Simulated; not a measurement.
# Molecular dynamics, with input and output: Si2H7F (part 1 of 4)

- system: Si2H7F
- method: RHF/def2-SVP

It belongs to a series of runs on one base structure; here: dynamics from the highest image of the converged band. Figures and captions count atoms from 1; the log counts them from 0 in places.

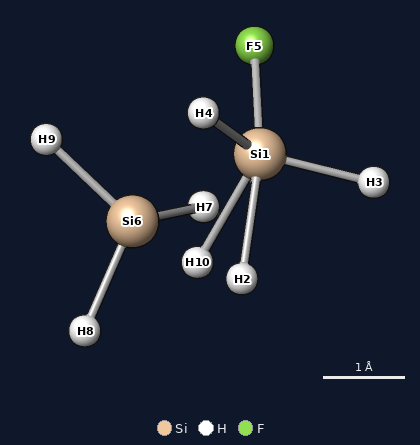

Fig. 1: The structure as given in the input (ball-and-stick view, seen at a tilt; atoms are numbered from 1 in the order of the input).

Input
```yaml
crystal:
  periodic: [false, false, false]
  atoms:
    - { symbol: Si, position_ang: [-0.166883, 0.090323, -0.091569] }
    - { symbol: H, position_ang: [0.458652, 0.300249, 1.459134] }
    - { symbol: H, position_ang: [0.615126, -1.146675, -0.165142] }
    - { symbol: H, position_ang: [0.232603, 1.47384, -0.366467] }
    - { symbol: F, position_ang: [-1.182516, -0.153519, -1.367354] }
    - { symbol: Si, position_ang: [-2.481563, -0.157635, 1.147249] }
    - { symbol: H, position_ang: [-2.882069, -1.507337, 0.70819] }
    - { symbol: H, position_ang: [-2.616147, -0.042985, 2.619165] }
    - { symbol: H, position_ang: [-3.260928, 0.904389, 0.484775] }
    - { symbol: H, position_ang: [-0.674375, 0.133354, 1.416116] }
basis:
  gaussian: { orbitals: def2-SVP }
hamiltonian:
  xc: hf
md:
  timestep: 0.5
  n_steps: 200
  ensemble: nve
  temperature: 100.0
  initial_velocities: maxwell_boltzmann
  seed: 10973
```

Run on 1 thread of Arm Neoverse V1, 24 GiB of memory available, shared host.

Launched with:
```bash
dft run input.yaml --threads 1 --pin off --max-ram 2048MiB --backend cpu --events-out ev --progress --plain --runs-dir out
```

What the program printed
```
Engine: dft, aarch64-unknown-linux-gnu
Functional definition: HF
  exchange = exact_x
  correlation = 0
867 factors; integrals over basis functions are off by at most 4.4e-4 eV
mean field evaluation 1: about -18528.9608 eV, gradient 2.8e1 eV
mean field evaluation 2: about -18528.9615 eV, gradient 2.8e1 eV
mean field evaluation 4: about -18531.1290 eV, gradient 2.6e0 eV
mean field evaluation 8: about -18531.1637 eV, gradient 9.6e-3 eV
mean field -18531.16374476 eV, -681.0077067460 hartree, gradient 1.5e-5 eV, S^2 0.000000; 0 other end points of the search recorded, 0 dependent functions left out
the calculation of the forces begins
reference -18531.16374476 eV, -681.0077067460 hartree; 22, 22 occupied and 63, 63 virtual orbitals, 867 factors
md step     0: t =     0.00 fs  T =   100.0 K  F+E_penalty+E_count = -18531.16374476 eV  E_kin = 0.103408 eV  conserved = -18531.06033676 eV  (29 SCF iters)
these checks for a lower state are left out or cut short: starts, cluster_reference, orbital_swaps, neighbouring_geometries, increment
867 factors; integrals over basis functions are off by at most 4.5e-4 eV
mean field -18531.16187302 eV, -681.0076379610 hartree, gradient 2.2e-5 eV, S^2 0.000000; 0 other end points of the search recorded, 0 dependent functions left out
the calculation of the forces begins
reference -18531.16187302 eV, -681.0076379610 hartree; 22, 22 occupied and 63, 63 virtual orbitals, 867 factors
md step     1: t =     0.50 fs  T =    98.2 K  F+E_penalty+E_count = -18531.16187302 eV  E_kin = 0.101562 eV  conserved = -18531.06031057 eV  (21 SCF iters)
[... from here on the SCF iterations and repeated set-up lines of each step are left out, up to the last step ...]
md step     2: t =     1.00 fs  T =    93.4 K  F+E_penalty+E_count = -18531.15682044 eV  E_kin = 0.096567 eV  conserved = -18531.06025385 eV  (21 SCF iters)
md step     3: t =     1.50 fs  T =    86.3 K  F+E_penalty+E_count = -18531.14945699 eV  E_kin = 0.089281 eV  conserved = -18531.06017563 eV  (21 SCF iters)
md step     4: t =     2.00 fs  T =    78.2 K  F+E_penalty+E_count = -18531.14099937 eV  E_kin = 0.080913 eV  conserved = -18531.06008661 eV  (21 SCF iters)
md step     5: t =     2.50 fs  T =    70.4 K  F+E_penalty+E_count = -18531.13284114 eV  E_kin = 0.072843 eV  conserved = -18531.05999807 eV  (21 SCF iters)
md step     6: t =     3.00 fs  T =    64.3 K  F+E_penalty+E_count = -18531.12638253 eV  E_kin = 0.066465 eV  conserved = -18531.05991750 eV  (21 SCF iters)
md step     7: t =     3.50 fs  T =    61.0 K  F+E_penalty+E_count = -18531.12289776 eV  E_kin = 0.063047 eV  conserved = -18531.05985060 eV  (21 SCF iters)
md step     8: t =     4.00 fs  T =    61.6 K  F+E_penalty+E_count = -18531.12345068 eV  E_kin = 0.063653 eV  conserved = -18531.05979818 eV  (22 SCF iters)
md step     9: t =     4.50 fs  T =    66.8 K  F+E_penalty+E_count = -18531.12888186 eV  E_kin = 0.069125 eV  conserved = -18531.05975651 eV  (22 SCF iters)
md step    10: t =     5.00 fs  T =    77.5 K  F+E_penalty+E_count = -18531.13986851 eV  E_kin = 0.080150 eV  conserved = -18531.05971809 eV  (22 SCF iters)
md step    11: t =     5.50 fs  T =    94.2 K  F+E_penalty+E_count = -18531.15704921 eV  E_kin = 0.097377 eV  conserved = -18531.05967243 eV  (21 SCF iters)
md step    12: t =     6.00 fs  T =   117.6 K  F+E_penalty+E_count = -18531.18119231 eV  E_kin = 0.121581 eV  conserved = -18531.05961178 eV  (21 SCF iters)
md step    13: t =     6.50 fs  T =   148.7 K  F+E_penalty+E_count = -18531.21334825 eV  E_kin = 0.153813 eV  conserved = -18531.05953530 eV  (21 SCF iters)
md step    14: t =     7.00 fs  T =   189.0 K  F+E_penalty+E_count = -18531.25489378 eV  E_kin = 0.195431 eV  conserved = -18531.05946274 eV  (21 SCF iters)
md step    15: t =     7.50 fs  T =   239.7 K  F+E_penalty+E_count = -18531.30728713 eV  E_kin = 0.247834 eV  conserved = -18531.05945361 eV  (21 SCF iters)
md step    16: t =     8.00 fs  T =   301.4 K  F+E_penalty+E_count = -18531.37126931 eV  E_kin = 0.311640 eV  conserved = -18531.05962912 eV  (22 SCF iters)
md step    17: t =     8.50 fs  T =   372.4 K  F+E_penalty+E_count = -18531.44524642 eV  E_kin = 0.385078 eV  conserved = -18531.06016883 eV  (22 SCF iters)
md step    18: t =     9.00 fs  T =   446.6 K  F+E_penalty+E_count = -18531.52303374 eV  E_kin = 0.461830 eV  conserved = -18531.06120338 eV  (22 SCF iters)
md step    19: t =     9.50 fs  T =   512.8 K  F+E_penalty+E_count = -18531.59275205 eV  E_kin = 0.530271 eV  conserved = -18531.06248059 eV  (22 SCF iters)
md step    20: t =    10.00 fs  T =   559.8 K  F+E_penalty+E_count = -18531.64174641 eV  E_kin = 0.578847 eV  conserved = -18531.06289952 eV  (22 SCF iters)
md step    21: t =    10.50 fs  T =   591.8 K  F+E_penalty+E_count = -18531.67291736 eV  E_kin = 0.611966 eV  conserved = -18531.06095185 eV  (22 SCF iters)
md step    22: t =    11.00 fs  T =   643.5 K  F+E_penalty+E_count = -18531.72292786 eV  E_kin = 0.665471 eV  conserved = -18531.05745668 eV  (21 SCF iters)
md step    23: t =    11.50 fs  T =   761.9 K  F+E_penalty+E_count = -18531.84475039 eV  E_kin = 0.787893 eV  conserved = -18531.05685697 eV  (21 SCF iters)
md step    24: t =    12.00 fs  T =   952.8 K  F+E_penalty+E_count = -18532.04606250 eV  E_kin = 0.985291 eV  conserved = -18531.06077134 eV  (21 SCF iters)
md step    25: t =    12.50 fs  T =  1164.7 K  F+E_penalty+E_count = -18532.26914695 eV  E_kin = 1.204363 eV  conserved = -18531.06478381 eV  (21 SCF iters)
md step    26: t =    13.00 fs  T =  1339.5 K  F+E_penalty+E_count = -18532.45078157 eV  E_kin = 1.385111 eV  conserved = -18531.06567010 eV  (24 SCF iters)
md step    27: t =    13.50 fs  T =  1457.5 K  F+E_penalty+E_count = -18532.57137426 eV  E_kin = 1.507181 eV  conserved = -18531.06419280 eV  (21 SCF iters)
md step    28: t =    14.00 fs  T =  1534.5 K  F+E_penalty+E_count = -18532.64889461 eV  E_kin = 1.586806 eV  conserved = -18531.06208867 eV  (21 SCF iters)
md step    29: t =    14.50 fs  T =  1599.1 K  F+E_penalty+E_count = -18532.71392333 eV  E_kin = 1.653570 eV  conserved = -18531.06035339 eV  (21 SCF iters)
md step    30: t =    15.00 fs  T =  1676.6 K  F+E_penalty+E_count = -18532.79311069 eV  E_kin = 1.733753 eV  conserved = -18531.05935726 eV  (21 SCF iters)
md step    31: t =    15.50 fs  T =  1782.0 K  F+E_penalty+E_count = -18532.90206041 eV  E_kin = 1.842780 eV  conserved = -18531.05928021 eV  (20 SCF iters)
md step    32: t =    16.00 fs  T =  1916.2 K  F+E_penalty+E_count = -18533.04185726 eV  E_kin = 1.981539 eV  conserved = -18531.06031835 eV  (21 SCF iters)
md step    33: t =    16.50 fs  T =  2063.3 K  F+E_penalty+E_count = -18533.19619287 eV  E_kin = 2.133607 eV  conserved = -18531.06258544 eV  (21 SCF iters)
md step    34: t =    17.00 fs  T =  2190.6 K  F+E_penalty+E_count = -18533.33084335 eV  E_kin = 2.265253 eV  conserved = -18531.06559045 eV  (20 SCF iters)
md step    35: t =    17.50 fs  T =  2259.3 K  F+E_penalty+E_count = -18533.40365671 eV  E_kin = 2.336340 eV  conserved = -18531.06731720 eV  (21 SCF iters)
md step    36: t =    18.00 fs  T =  2255.4 K  F+E_penalty+E_count = -18533.39678181 eV  E_kin = 2.332220 eV  conserved = -18531.06456138 eV  (21 SCF iters)
md step    37: t =    18.50 fs  T =  2225.2 K  F+E_penalty+E_count = -18533.35910944 eV  E_kin = 2.301006 eV  conserved = -18531.05810371 eV  (21 SCF iters)
md step    38: t =    19.00 fs  T =  2251.5 K  F+E_penalty+E_count = -18533.38465131 eV  E_kin = 2.328277 eV  conserved = -18531.05637386 eV  (21 SCF iters)
md step    39: t =    19.50 fs  T =  2354.8 K  F+E_penalty+E_count = -18533.49710101 eV  E_kin = 2.435024 eV  conserved = -18531.06207739 eV  (21 SCF iters)
md step    40: t =    20.00 fs  T =  2464.8 K  F+E_penalty+E_count = -18533.61554316 eV  E_kin = 2.548757 eV  conserved = -18531.06678631 eV  (21 SCF iters)
md step    41: t =    20.50 fs  T =  2513.0 K  F+E_penalty+E_count = -18533.66510374 eV  E_kin = 2.598648 eV  conserved = -18531.06645575 eV  (20 SCF iters)
md step    42: t =    21.00 fs  T =  2493.4 K  F+E_penalty+E_count = -18533.64198590 eV  E_kin = 2.578417 eV  conserved = -18531.06356932 eV  (21 SCF iters)
md step    43: t =    21.50 fs  T =  2441.3 K  F+E_penalty+E_count = -18533.58525964 eV  E_kin = 2.524502 eV  conserved = -18531.06075774 eV  (20 SCF iters)
md step    44: t =    22.00 fs  T =  2396.6 K  F+E_penalty+E_count = -18533.53726028 eV  E_kin = 2.478285 eV  conserved = -18531.05897484 eV  (21 SCF iters)
md step    45: t =    22.50 fs  T =  2386.5 K  F+E_penalty+E_count = -18533.52615301 eV  E_kin = 2.467836 eV  conserved = -18531.05831711 eV  (30 SCF iters)
md step    46: t =    23.00 fs  T =  2421.2 K  F+E_penalty+E_count = -18533.56249379 eV  E_kin = 2.503745 eV  conserved = -18531.05874838 eV  (30 SCF iters)
md step    47: t =    23.50 fs  T =  2494.0 K  F+E_penalty+E_count = -18533.63923566 eV  E_kin = 2.578945 eV  conserved = -18531.06029052 eV  (30 SCF iters)
md step    48: t =    24.00 fs  T =  2580.9 K  F+E_penalty+E_count = -18533.73176402 eV  E_kin = 2.668899 eV  conserved = -18531.06286498 eV  (31 SCF iters)
md step    49: t =    24.50 fs  T =  2645.3 K  F+E_penalty+E_count = -18533.80100469 eV  E_kin = 2.735406 eV  conserved = -18531.06559869 eV  (29 SCF iters)
md step    50: t =    25.00 fs  T =  2653.1 K  F+E_penalty+E_count = -18533.80953262 eV  E_kin = 2.743507 eV  conserved = -18531.06602551 eV  (29 SCF iters)
md step    51: t =    25.50 fs  T =  2608.3 K  F+E_penalty+E_count = -18533.75884627 eV  E_kin = 2.697184 eV  conserved = -18531.06166188 eV  (29 SCF iters)
md step    52: t =    26.00 fs  T =  2574.6 K  F+E_penalty+E_count = -18533.71833981 eV  E_kin = 2.662367 eV  conserved = -18531.05597305 eV  (30 SCF iters)
md step    53: t =    26.50 fs  T =  2622.0 K  F+E_penalty+E_count = -18533.76852391 eV  E_kin = 2.711366 eV  conserved = -18531.05715814 eV  (31 SCF iters)
md step    54: t =    27.00 fs  T =  2736.1 K  F+E_penalty+E_count = -18533.89282378 eV  E_kin = 2.829344 eV  conserved = -18531.06347928 eV  (29 SCF iters)
md step    55: t =    27.50 fs  T =  2836.2 K  F+E_penalty+E_count = -18533.99962961 eV  E_kin = 2.932909 eV  conserved = -18531.06672074 eV  (29 SCF iters)
md step    56: t =    28.00 fs  T =  2870.7 K  F+E_penalty+E_count = -18534.03399111 eV  E_kin = 2.968513 eV  conserved = -18531.06547811 eV  (28 SCF iters)
md step    57: t =    28.50 fs  T =  2847.5 K  F+E_penalty+E_count = -18534.00717538 eV  E_kin = 2.944520 eV  conserved = -18531.06265565 eV  (29 SCF iters)
md step    58: t =    29.00 fs  T =  2803.3 K  F+E_penalty+E_count = -18533.95911194 eV  E_kin = 2.898824 eV  conserved = -18531.06028802 eV  (29 SCF iters)
md step    59: t =    29.50 fs  T =  2772.7 K  F+E_penalty+E_count = -18533.92617149 eV  E_kin = 2.867203 eV  conserved = -18531.05896862 eV  (30 SCF iters)
md step    60: t =    30.00 fs  T =  2776.1 K  F+E_penalty+E_count = -18533.92947141 eV  E_kin = 2.870756 eV  conserved = -18531.05871519 eV  (31 SCF iters)
md step    61: t =    30.50 fs  T =  2817.6 K  F+E_penalty+E_count = -18533.97311238 eV  E_kin = 2.913597 eV  conserved = -18531.05951498 eV  (32 SCF iters)
md step    62: t =    31.00 fs  T =  2884.4 K  F+E_penalty+E_count = -18534.04412990 eV  E_kin = 2.982719 eV  conserved = -18531.06141138 eV  (30 SCF iters)
md step    63: t =    31.50 fs  T =  2948.0 K  F+E_penalty+E_count = -18534.11268830 eV  E_kin = 3.048498 eV  conserved = -18531.06419050 eV  (30 SCF iters)
md step    64: t =    32.00 fs  T =  2969.7 K  F+E_penalty+E_count = -18534.13752363 eV  E_kin = 3.070929 eV  conserved = -18531.06659453 eV  (29 SCF iters)
md step    65: t =    32.50 fs  T =  2922.2 K  F+E_penalty+E_count = -18534.08763927 eV  E_kin = 3.021830 eV  conserved = -18531.06580893 eV  (29 SCF iters)
md step    66: t =    33.00 fs  T =  2826.3 K  F+E_penalty+E_count = -18533.98289611 eV  E_kin = 2.922594 eV  conserved = -18531.06030214 eV  (30 SCF iters)
md step    67: t =    33.50 fs  T =  2757.4 K  F+E_penalty+E_count = -18533.90708059 eV  E_kin = 2.851334 eV  conserved = -18531.05574694 eV  (31 SCF iters)
md step    68: t =    34.00 fs  T =  2770.5 K  F+E_penalty+E_count = -18533.92387506 eV  E_kin = 2.864898 eV  conserved = -18531.05897708 eV  (31 SCF iters)
md step    69: t =    34.50 fs  T =  2827.1 K  F+E_penalty+E_count = -18533.98846989 eV  E_kin = 2.923480 eV  conserved = -18531.06499026 eV  (32 SCF iters)
md step    70: t =    35.00 fs  T =  2847.8 K  F+E_penalty+E_count = -18534.01158525 eV  E_kin = 2.944862 eV  conserved = -18531.06672306 eV  (29 SCF iters)
md step    71: t =    35.50 fs  T =  2799.5 K  F+E_penalty+E_count = -18533.95957751 eV  E_kin = 2.894932 eV  conserved = -18531.06464553 eV  (29 SCF iters)
md step    72: t =    36.00 fs  T =  2703.7 K  F+E_penalty+E_count = -18533.85755697 eV  E_kin = 2.795842 eV  conserved = -18531.06171545 eV  (30 SCF iters)
md step    73: t =    36.50 fs  T =  2600.3 K  F+E_penalty+E_count = -18533.74838492 eV  E_kin = 2.688872 eV  conserved = -18531.05951292 eV  (30 SCF iters)
md step    74: t =    37.00 fs  T =  2522.1 K  F+E_penalty+E_count = -18533.66643354 eV  E_kin = 2.608038 eV  conserved = -18531.05839530 eV  (32 SCF iters)
md step    75: t =    37.50 fs  T =  2486.6 K  F+E_penalty+E_count = -18533.62971437 eV  E_kin = 2.571371 eV  conserved = -18531.05834329 eV  (31 SCF iters)
md step    76: t =    38.00 fs  T =  2494.7 K  F+E_penalty+E_count = -18533.63903945 eV  E_kin = 2.579668 eV  conserved = -18531.05937110 eV  (31 SCF iters)
md step    77: t =    38.50 fs  T =  2530.1 K  F+E_penalty+E_count = -18533.67784332 eV  E_kin = 2.616334 eV  conserved = -18531.06150904 eV  (31 SCF iters)
md step    78: t =    39.00 fs  T =  2561.3 K  F+E_penalty+E_count = -18533.71294631 eV  E_kin = 2.648594 eV  conserved = -18531.06435256 eV  (31 SCF iters)
md step    79: t =    39.50 fs  T =  2550.1 K  F+E_penalty+E_count = -18533.70323186 eV  E_kin = 2.637037 eV  conserved = -18531.06619440 eV  (30 SCF iters)
md step    80: t =    40.00 fs  T =  2479.1 K  F+E_penalty+E_count = -18533.62761864 eV  E_kin = 2.563576 eV  conserved = -18531.06404285 eV  (30 SCF iters)
md step    81: t =    40.50 fs  T =  2386.6 K  F+E_penalty+E_count = -18533.52581409 eV  E_kin = 2.467912 eV  conserved = -18531.05790213 eV  (30 SCF iters)
md step    82: t =    41.00 fs  T =  2352.8 K  F+E_penalty+E_count = -18533.48827058 eV  E_kin = 2.432993 eV  conserved = -18531.05527798 eV  (31 SCF iters)
md step    83: t =    41.50 fs  T =  2408.9 K  F+E_penalty+E_count = -18533.55125428 eV  E_kin = 2.490947 eV  conserved = -18531.06030697 eV  (32 SCF iters)
md step    84: t =    42.00 fs  T =  2493.5 K  F+E_penalty+E_count = -18533.64408248 eV  E_kin = 2.578506 eV  conserved = -18531.06557660 eV  (30 SCF iters)
md step    85: t =    42.50 fs  T =  2533.1 K  F+E_penalty+E_count = -18533.68548700 eV  E_kin = 2.619476 eV  conserved = -18531.06601110 eV  (30 SCF iters)
md step    86: t =    43.00 fs  T =  2511.6 K  F+E_penalty+E_count = -18533.66063617 eV  E_kin = 2.597150 eV  conserved = -18531.06348666 eV  (31 SCF iters)
md step    87: t =    43.50 fs  T =  2458.2 K  F+E_penalty+E_count = -18533.60267500 eV  E_kin = 2.541938 eV  conserved = -18531.06073739 eV  (31 SCF iters)
md step    88: t =    44.00 fs  T =  2411.5 K  F+E_penalty+E_count = -18533.55264802 eV  E_kin = 2.493734 eV  conserved = -18531.05891437 eV  (30 SCF iters)
md step    89: t =    44.50 fs  T =  2399.3 K  F+E_penalty+E_count = -18533.53931004 eV  E_kin = 2.481111 eV  conserved = -18531.05819905 eV  (31 SCF iters)
md step    90: t =    45.00 fs  T =  2432.8 K  F+E_penalty+E_count = -18533.57426929 eV  E_kin = 2.515714 eV  conserved = -18531.05855577 eV  (31 SCF iters)
md step    91: t =    45.50 fs  T =  2506.3 K  F+E_penalty+E_count = -18533.65173888 eV  E_kin = 2.591724 eV  conserved = -18531.06001486 eV  (31 SCF iters)
md step    92: t =    46.00 fs  T =  2597.4 K  F+E_penalty+E_count = -18533.74843671 eV  E_kin = 2.685896 eV  conserved = -18531.06254105 eV  (29 SCF iters)
md step    93: t =    46.50 fs  T =  2669.3 K  F+E_penalty+E_count = -18533.82573488 eV  E_kin = 2.760291 eV  conserved = -18531.06544422 eV  (29 SCF iters)
md step    94: t =    47.00 fs  T =  2684.9 K  F+E_penalty+E_count = -18533.84290018 eV  E_kin = 2.776376 eV  conserved = -18531.06652416 eV  (29 SCF iters)
md step    95: t =    47.50 fs  T =  2638.5 K  F+E_penalty+E_count = -18533.79141409 eV  E_kin = 2.728452 eV  conserved = -18531.06296226 eV  (30 SCF iters)
md step    96: t =    48.00 fs  T =  2585.3 K  F+E_penalty+E_count = -18533.73032897 eV  E_kin = 2.673453 eV  conserved = -18531.05687647 eV  (29 SCF iters)
md step    97: t =    48.50 fs  T =  2601.7 K  F+E_penalty+E_count = -18533.74699767 eV  E_kin = 2.690365 eV  conserved = -18531.05663281 eV  (31 SCF iters)
md step    98: t =    49.00 fs  T =  2690.3 K  F+E_penalty+E_count = -18533.84468864 eV  E_kin = 2.781985 eV  conserved = -18531.06270335 eV  (30 SCF iters)
md step    99: t =    49.50 fs  T =  2775.3 K  F+E_penalty+E_count = -18533.93661158 eV  E_kin = 2.869902 eV  conserved = -18531.06670970 eV  (21 SCF iters)
md step   100: t =    50.00 fs  T =  2796.4 K  F+E_penalty+E_count = -18533.95761152 eV  E_kin = 2.891663 eV  conserved = -18531.06594851 eV  (21 SCF iters)
md step   101: t =    50.50 fs  T =  2754.2 K  F+E_penalty+E_count = -18533.91120792 eV  E_kin = 2.848092 eV  conserved = -18531.06311622 eV  (21 SCF iters)
md step   102: t =    51.00 fs  T =  2684.7 K  F+E_penalty+E_count = -18533.83672689 eV  E_kin = 2.776199 eV  conserved = -18531.06052808 eV  (21 SCF iters)
md step   103: t =    51.50 fs  T =  2625.2 K  F+E_penalty+E_count = -18533.77361397 eV  E_kin = 2.714656 eV  conserved = -18531.05895844 eV  (21 SCF iters)
md step   104: t =    52.00 fs  T =  2599.8 K  F+E_penalty+E_count = -18533.74688429 eV  E_kin = 2.688412 eV  conserved = -18531.05847201 eV  (21 SCF iters)
md step   105: t =    52.50 fs  T =  2616.2 K  F+E_penalty+E_count = -18533.76442218 eV  E_kin = 2.705375 eV  conserved = -18531.05904686 eV  (21 SCF iters)
md step   106: t =    53.00 fs  T =  2665.3 K  F+E_penalty+E_count = -18533.81686984 eV  E_kin = 2.756138 eV  conserved = -18531.06073138 eV  (21 SCF iters)
md step   107: t =    53.50 fs  T =  2721.4 K  F+E_penalty+E_count = -18533.87758214 eV  E_kin = 2.814190 eV  conserved = -18531.06339177 eV  (21 SCF iters)
```

Timing: the run behind this (10 atoms in its input) took 3.5 min on one thread of Arm Neoverse V1. The machine was shared, so the time is rough. The program was a development build.
